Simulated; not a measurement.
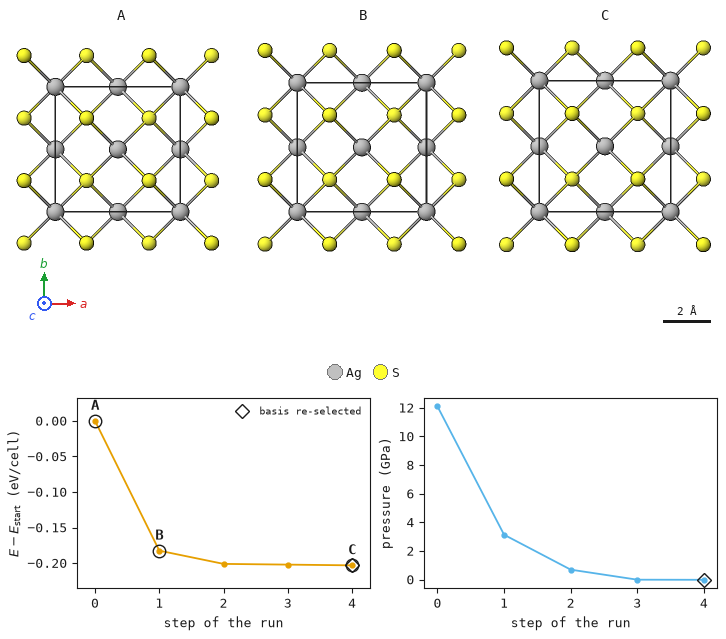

Frames of a relaxation of a crystal of AgS (a generated structure, set up in F-43m), marked on the history of the run. A ball-and-stick model of the conventional cell (4 times the calculation's cell), seen along the c axis. Lengths and directions refer to the drawn axes.

Method: DFT, PAW plane waves, PBE. (plane-wave cutoff 420 eV; k-point mesh 6 × 6 × 6; occupations fermi dirac; smearing width 0.1 eV; no spin polarisation; cell and atoms relaxed; at most 40 steps)

> What happens along the run?

No atom moves by more than 0.005 Å relative to the cell. The drawn cell changes as follows: a = b = c 5.435 → 5.703 Å (+4.9 %); the volume changes by +15.5 %. Some distances before and after: Ag–S 2.353 → 2.469 Å. The space group stays F-43m (No. 216). The energy falls by 0.203 eV per cell of the calculation in 3 accepted moves (4 points after the start). All forces vanish by symmetry, so only the cell relaxes. Pressure: 12.09 GPa at the start and −0.02 GPa at the end. The SCF was repeated once at an unchanged geometry on a basis and grid sized afresh for the cell, which shifted the energy by 1.0 meV per cell of the calculation at most. From step 0 to 1: volume +10.2 %, energy −0.183 eV per cell of the calculation. From step 1 to 4: volume +4.9 %, energy −20.6 meV per cell of the calculation.

```tsv
step	E − E(0), meV/atom	pressure, GPa	volume, Å³/atom	note
0	0.00	12.09	20.066	
1	-91.27	3.13	22.104	
2	-100.56	0.69	22.917	
3	-101.07	-0.01	23.185	
4	-101.59	-0.02	23.185	same geometry, new basis
```

Cost: the run behind this (2 atoms in its input) took 6 s of wall time on one thread (processor not recorded). The command was `dft run input.yaml --threads 1 --pin off --max-ram 2560MiB --backend cpu --events-out ev --progress --plain --runs-dir out`. The program was a development build.
